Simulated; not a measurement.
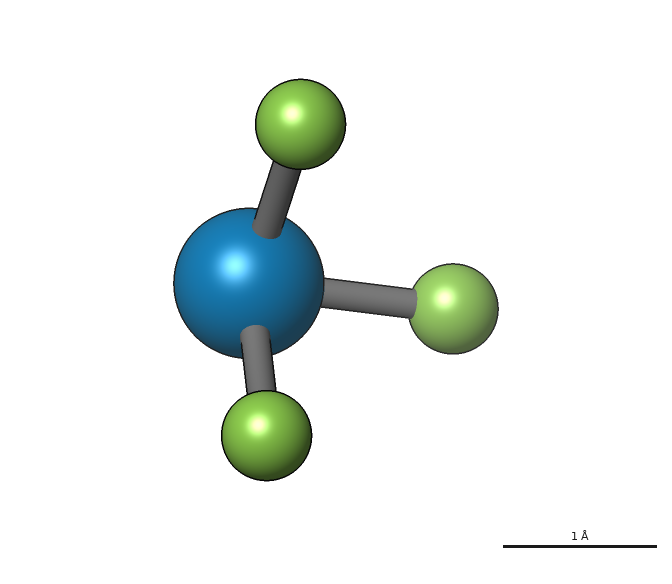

The picture shows a molecular structure as a ball-and-stick model. Every bond is drawn as one stick, whatever its order. Colours: phosphorus blue, hydrogen green.

Computed geometry: PBE0-D4/def2-TZVP optimisation. No frequency run is at hand to confirm it as a minimum.

Description:

Formula PH3. The point group is C3v. Coordination: 1 P trigonal pyramidal.

Time and hardware: the PBE0-D4/def2-TZVP relaxation behind this (4 atoms in its input) needed 2.1 s of wall time on 2 threads (processor not recorded). The program was a development build.
